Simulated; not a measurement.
**Sc started on a Be site and Sc started on a Be site in zincblende BeS, 64 atoms, charge 0**

Aim: let the atoms about the defect relax, then read the frontier levels by PBEsol and r²SCAN.

All numbers are computed with an electronic-structure code (PAW, plane waves).

## 1. The system as built

64 atoms (30 Be, 2 Sc, 32 S); a = 9.676 Å, b = 9.676 Å, c = 9.676 Å, α = 90.00°, β = 90.00°, γ = 90.00°. All atoms were shaken off their sites by about 0.02 Å along each axis. Defect site 1: (0.500, 0.500, 0.500). Defect site 2: (0.250, 0.250, 0.500).

Steps to follow: (2) PBEsol relaxation at the single k point (¼, ¼, ¼), on 7 threads of Arm Neoverse-V2; (3) r²SCAN single point at the single k point (¼, ¼, ¼), on 7 threads of Arm Neoverse-V2.

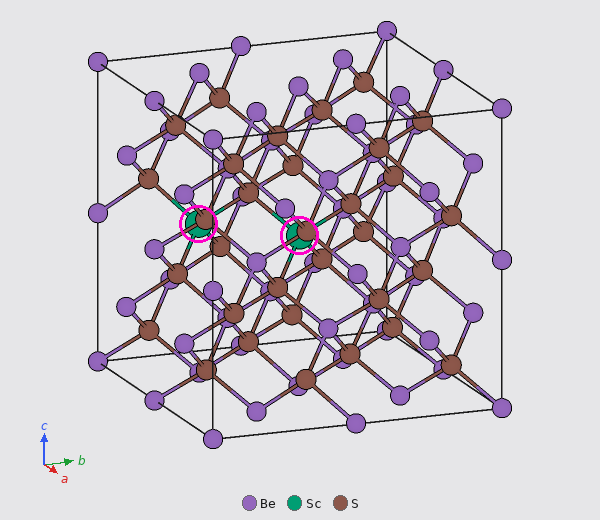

Start, viewed slightly off an axis; beryllium purple, scandium teal, sulfur brown. Rings mark the defect. Atoms on faces are repeated.

## 2. Relaxing the atoms with PBEsol

Contents of in.yaml:

```yaml
crystal:
  lattice:
    - [9.675994, 0.000000, 0.000000]
    - [0.000000, 9.675994, 0.000000]
    - [0.000000, 0.000000, 9.675994]
  atoms:
    - { symbol: Be, position: [0.000484, 0.000638, 0.000905] }
    - { symbol: Be, position: [0.002444, 0.000048, 0.496243] }
    - { symbol: Be, position: [0.996708, 0.496905, 0.001173] }
    - { symbol: Be, position: [0.999919, 0.500986, 0.500081] }
    - { symbol: Be, position: [0.497869, 0.998288, 0.999660] }
    - { symbol: Be, position: [0.496488, 0.998380, 0.504194] }
    - { symbol: Be, position: [0.503038, 0.494477, 0.997978] }
    - { symbol: Be, position: [0.251457, 0.251960, 0.002548] }
    - { symbol: Be, position: [0.248980, 0.749832, 0.996385] }
    - { symbol: Be, position: [0.251089, 0.748890, 0.498392] }
    - { symbol: Be, position: [0.751872, 0.250453, 0.002475] }
    - { symbol: Be, position: [0.751926, 0.250591, 0.500468] }
    - { symbol: Be, position: [0.746418, 0.749312, 0.002977] }
    - { symbol: Be, position: [0.749169, 0.750313, 0.499255] }
    - { symbol: Be, position: [0.250455, 0.999195, 0.247882] }
    - { symbol: Be, position: [0.250831, 0.001437, 0.752769] }
    - { symbol: Be, position: [0.251314, 0.497243, 0.248860] }
    - { symbol: Be, position: [0.253543, 0.499453, 0.751929] }
    - { symbol: Be, position: [0.745714, 0.002543, 0.253135] }
    - { symbol: Be, position: [0.750555, 0.000405, 0.753101] }
    - { symbol: Be, position: [0.750609, 0.498988, 0.253812] }
    - { symbol: Be, position: [0.750954, 0.499820, 0.748587] }
    - { symbol: Be, position: [0.004283, 0.250122, 0.249875] }
    - { symbol: Be, position: [0.002503, 0.249178, 0.745391] }
    - { symbol: Be, position: [0.997905, 0.750495, 0.251465] }
    - { symbol: Be, position: [0.002211, 0.749334, 0.748329] }
    - { symbol: Be, position: [0.498468, 0.250583, 0.249772] }
    - { symbol: Be, position: [0.502355, 0.250006, 0.749138] }
    - { symbol: Be, position: [0.501725, 0.752980, 0.246036] }
    - { symbol: Be, position: [0.498375, 0.753466, 0.748305] }
    - { symbol: Sc, position: [0.501462, 0.499904, 0.499085] }
    - { symbol: Sc, position: [0.250457, 0.249914, 0.498742] }
    - { symbol: S, position: [0.126999, 0.126683, 0.124498] }
    - { symbol: S, position: [0.125184, 0.126144, 0.629934] }
    - { symbol: S, position: [0.125666, 0.622456, 0.124753] }
    - { symbol: S, position: [0.124759, 0.626096, 0.622193] }
    - { symbol: S, position: [0.625502, 0.126776, 0.121637] }
    - { symbol: S, position: [0.624608, 0.124714, 0.623871] }
    - { symbol: S, position: [0.623881, 0.624772, 0.122916] }
    - { symbol: S, position: [0.627217, 0.626555, 0.625060] }
    - { symbol: S, position: [0.372453, 0.373176, 0.124614] }
    - { symbol: S, position: [0.374924, 0.372680, 0.622274] }
    - { symbol: S, position: [0.373516, 0.871382, 0.121496] }
    - { symbol: S, position: [0.373092, 0.874480, 0.625524] }
    - { symbol: S, position: [0.870471, 0.373967, 0.128025] }
    - { symbol: S, position: [0.879919, 0.373844, 0.625455] }
    - { symbol: S, position: [0.874934, 0.874931, 0.125298] }
    - { symbol: S, position: [0.873972, 0.876234, 0.623217] }
    - { symbol: S, position: [0.376703, 0.126010, 0.378204] }
    - { symbol: S, position: [0.374992, 0.120583, 0.873838] }
    - { symbol: S, position: [0.371742, 0.628214, 0.374403] }
    - { symbol: S, position: [0.380478, 0.625306, 0.873825] }
    - { symbol: S, position: [0.872139, 0.124104, 0.374862] }
    - { symbol: S, position: [0.875726, 0.121507, 0.875031] }
    - { symbol: S, position: [0.877792, 0.624049, 0.372217] }
    - { symbol: S, position: [0.874111, 0.625993, 0.875504] }
    - { symbol: S, position: [0.120666, 0.375941, 0.376809] }
    - { symbol: S, position: [0.124666, 0.372534, 0.874078] }
    - { symbol: S, position: [0.125107, 0.870095, 0.376368] }
    - { symbol: S, position: [0.124526, 0.871064, 0.874973] }
    - { symbol: S, position: [0.624425, 0.374158, 0.371441] }
    - { symbol: S, position: [0.627038, 0.373156, 0.877432] }
    - { symbol: S, position: [0.623981, 0.875605, 0.376005] }
    - { symbol: S, position: [0.626189, 0.875030, 0.875003] }
  symmetry: { detect: false }
kpoints:
  mp_grid: { grid: [1, 1, 1], shift: [0.25, 0.25, 0.25] }
hamiltonian:
  xc: pbesol
scf:
  occupations: { method: fermi_dirac, width: 0.01 }
relax:
  f_tol: 0.03
  max_steps: 80
  escape_saddle: false
  adjacent_minimum: "off"
output:
  forces: true
  eigenvalues: true
  populations: true
```

Run with:

```bash
> dft run in.yaml --threads 7 --pin off --max-ram 13300MiB --runs-dir r --events-out ev --progress --plain
```

The log of this run was not kept. Its report gave:

```
                           item             value
                    plane waves             17773
                       k points                 1
                          bands               201
                      electrons               274
SCF iterations of the last step                 6
               free energy (eV)       -35318.4008
        E at zero smearing (eV)       -35318.4008
              Fermi energy (eV)             8.735
           largest force (eV/Å)  0.020 on atom 17
```

Run time: 40 s. Hardware: 7 threads of Arm Neoverse-V2, shared host; peak memory 1.6 GiB.

The walk:

```
accepted step  energy change (eV)  largest force component (eV/Å)  SCF cycles
            1               0.000                           6.944           6
            2              -4.981                           3.021           6
            3              -6.533                           0.420           6
            4              -6.618                           0.306           6
            5              -6.664                           0.131           6
            6              -6.664                           0.131           6
            7              -6.674                           0.057           6
            8              -6.675                           0.014           6
```

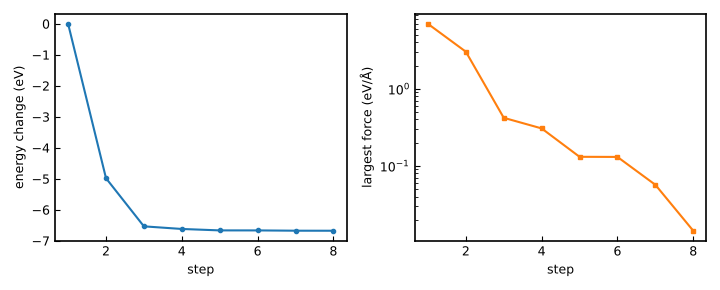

Energy and largest force component along the relaxation.

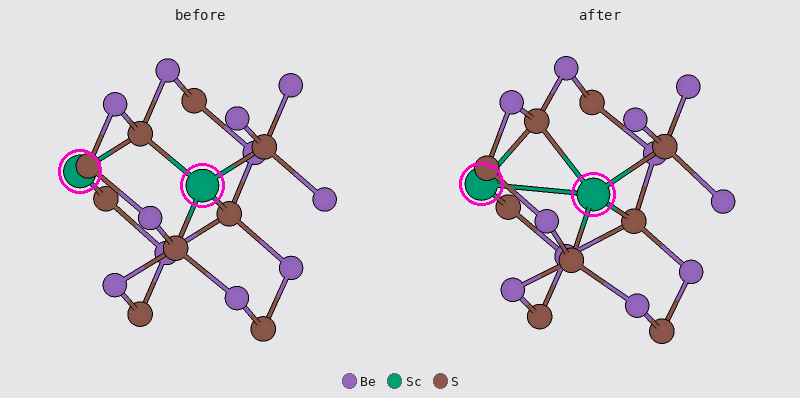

Close-up of the defect before (left) and after (right) the relaxation. The placed atom is ringed.

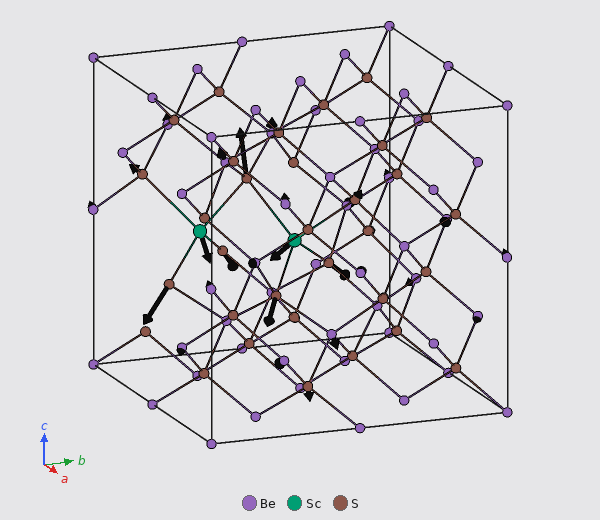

The relaxed cell; black arrows show the larger shifts of the atoms, drawn 4 times longer.

The shell about the placed atom Sc31 (Å):

```
atom  before (Å)  after (Å)  own shift (Å)
 S51       2.138      2.376          0.331
 S61       2.103      2.376          0.362
 S42       2.106      2.386          0.415
 S40       2.114      2.495          0.118
Sc32       3.428      3.131          0.256
Be27       3.412      3.227          0.061
Be17       3.424      3.228          0.064
Be29       3.463      3.500          0.055
```

Spacing of the frontier levels at the single k point (¼, ¼, ¼): 0.33 eV (8.570 to 8.900 eV).

## 3. r²SCAN single point

Contents of in.yaml:

```yaml
crystal:
  lattice:
    - [9.675994, 0.000000, 0.000000]
    - [0.000000, 9.675994, 0.000000]
    - [0.000000, 0.000000, 9.675994]
  atoms:
    - { symbol: Be, position: [0.999827, 0.999283, 0.999871] }
    - { symbol: Be, position: [0.999180, 0.998646, 0.504233] }
    - { symbol: Be, position: [0.998822, 0.501785, 0.999519] }
    - { symbol: Be, position: [0.991762, 0.506886, 0.502895] }
    - { symbol: Be, position: [0.502327, 0.998275, 0.999530] }
    - { symbol: Be, position: [0.507441, 0.991216, 0.502880] }
    - { symbol: Be, position: [0.499732, 0.499217, 0.000874] }
    - { symbol: Be, position: [0.250984, 0.250438, 0.001851] }
    - { symbol: Be, position: [0.248831, 0.749506, 0.998333] }
    - { symbol: Be, position: [0.243660, 0.758102, 0.502787] }
    - { symbol: Be, position: [0.750039, 0.248279, 0.998319] }
    - { symbol: Be, position: [0.758631, 0.243127, 0.502782] }
    - { symbol: Be, position: [0.750556, 0.750012, 0.999642] }
    - { symbol: Be, position: [0.750831, 0.750280, 0.502562] }
    - { symbol: Be, position: [0.249028, 0.990368, 0.243126] }
    - { symbol: Be, position: [0.250709, 0.998107, 0.755301] }
    - { symbol: Be, position: [0.248480, 0.502916, 0.247021] }
    - { symbol: Be, position: [0.244773, 0.503796, 0.764220] }
    - { symbol: Be, position: [0.751522, 0.998687, 0.249570] }
    - { symbol: Be, position: [0.750570, 0.998924, 0.750786] }
    - { symbol: Be, position: [0.758554, 0.501661, 0.243398] }
    - { symbol: Be, position: [0.751366, 0.499373, 0.754033] }
    - { symbol: Be, position: [0.990895, 0.248496, 0.243125] }
    - { symbol: Be, position: [0.998652, 0.250171, 0.755311] }
    - { symbol: Be, position: [0.999243, 0.750976, 0.249576] }
    - { symbol: Be, position: [0.999458, 0.750037, 0.750800] }
    - { symbol: Be, position: [0.503447, 0.247965, 0.247040] }
    - { symbol: Be, position: [0.504333, 0.244241, 0.764219] }
    - { symbol: Be, position: [0.502201, 0.758001, 0.243419] }
    - { symbol: Be, position: [0.499913, 0.750827, 0.754028] }
    - { symbol: Sc, position: [0.485921, 0.485373, 0.480655] }
    - { symbol: Sc, position: [0.257178, 0.256607, 0.474084] }
    - { symbol: S, position: [0.125513, 0.124974, 0.126532] }
    - { symbol: S, position: [0.118169, 0.117626, 0.638701] }
    - { symbol: S, position: [0.122537, 0.628235, 0.121027] }
    - { symbol: S, position: [0.125837, 0.624795, 0.626420] }
    - { symbol: S, position: [0.628766, 0.121995, 0.121037] }
    - { symbol: S, position: [0.625333, 0.125298, 0.626408] }
    - { symbol: S, position: [0.625637, 0.625092, 0.125683] }
    - { symbol: S, position: [0.631827, 0.631288, 0.635365] }
    - { symbol: S, position: [0.376034, 0.375491, 0.127080] }
    - { symbol: S, position: [0.369927, 0.369399, 0.664756] }
    - { symbol: S, position: [0.375407, 0.874007, 0.116901] }
    - { symbol: S, position: [0.375577, 0.875267, 0.627878] }
    - { symbol: S, position: [0.874558, 0.374862, 0.116881] }
    - { symbol: S, position: [0.875792, 0.375031, 0.627877] }
    - { symbol: S, position: [0.875540, 0.874995, 0.124742] }
    - { symbol: S, position: [0.874905, 0.874354, 0.626327] }
    - { symbol: S, position: [0.397635, 0.096210, 0.354239] }
    - { symbol: S, position: [0.375596, 0.121392, 0.881428] }
    - { symbol: S, position: [0.356251, 0.652646, 0.356187] }
    - { symbol: S, position: [0.375708, 0.627186, 0.879178] }
    - { symbol: S, position: [0.879196, 0.120641, 0.376066] }
    - { symbol: S, position: [0.874309, 0.123999, 0.876304] }
    - { symbol: S, position: [0.872076, 0.629874, 0.375596] }
    - { symbol: S, position: [0.875948, 0.625702, 0.876159] }
    - { symbol: S, position: [0.096775, 0.397097, 0.354245] }
    - { symbol: S, position: [0.121929, 0.375058, 0.881428] }
    - { symbol: S, position: [0.121187, 0.878664, 0.376063] }
    - { symbol: S, position: [0.124536, 0.873782, 0.876305] }
    - { symbol: S, position: [0.653205, 0.355707, 0.356187] }
    - { symbol: S, position: [0.627719, 0.375192, 0.879171] }
    - { symbol: S, position: [0.630421, 0.871530, 0.375587] }
    - { symbol: S, position: [0.626243, 0.875408, 0.876154] }
  symmetry: { detect: false }
kpoints:
  mp_grid: { grid: [1, 1, 1], shift: [0.25, 0.25, 0.25] }
hamiltonian:
  xc: r2scan
scf:
  occupations: { method: fermi_dirac, width: 0.01 }
output:
  forces: true
  eigenvalues: true
  populations: true
  eigenstates: { kpoints: [[0.25, 0.25, 0.25]], e_range: [-6.0, 6.0], localisation: true }
```

Run with:

```bash
> dft run in.yaml --threads 7 --pin off --max-ram 13300MiB --runs-dir r --events-out ev --progress --plain
```

From the report of the run (the log itself wasn't saved):

```
                   item             value
            plane waves             22983
               k points                 1
                  bands               201
              electrons               274
         SCF iterations                 9
       free energy (eV)       -36143.2416
E at zero smearing (eV)       -36143.2416
      Fermi energy (eV)             9.036
   largest force (eV/Å)  0.180 on atom 32
```

It took 26 s on 7 threads of Arm Neoverse-V2, shared host; peak memory 2.9 GiB.

Top filled level 8.738 eV, lowest empty level 9.334 eV: 0.60 eV apart at the single k point (¼, ¼, ¼).

Frontier states and how far they spread:

```
level (eV)  spin  filling  atoms sharing it  main element  its share  largest atom
      0.00  both     2.00               5.4            Sc       0.59   Sc32 (0.30)
      0.60  both     0.00               9.0            Sc       0.45   Sc32 (0.23)
      0.73  both     0.00              10.8            Sc       0.41   Sc31 (0.21)
      0.75  both     0.00              18.7            Be       0.36   Sc31 (0.17)
      0.81  both     0.00              11.6            Sc       0.39   Sc32 (0.24)
```

The largest force by r²SCAN is 0.18 eV/Å, on Sc32: the geometry is not this level's minimum.

## 4. What came out

```
             level                  time  top filled to lowest empty (eV)
PBEsol, relaxation  40 s (7 CPU threads)                             0.33
            r²SCAN  26 s (7 CPU threads)                             0.60
```

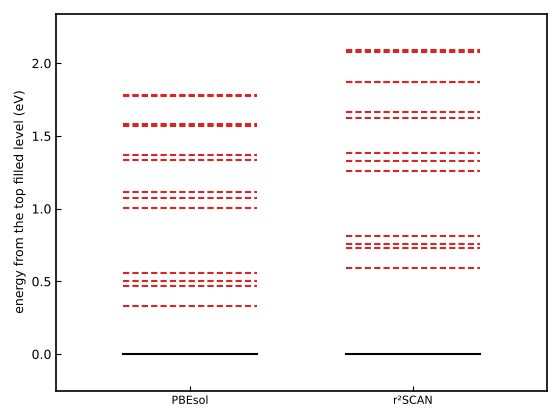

Levels near the gap by PBEsol, r²SCAN: filled black, empty red and dashed.

| quantity | value |
| --- | --- |
| relaxation | 8 recorded steps, 6.67 eV gained |
| largest shift | 0.43 Å (S49) |

**What this shows.** Relaxation gains 6.67 eV, with shifts up to 0.43 Å (S49).
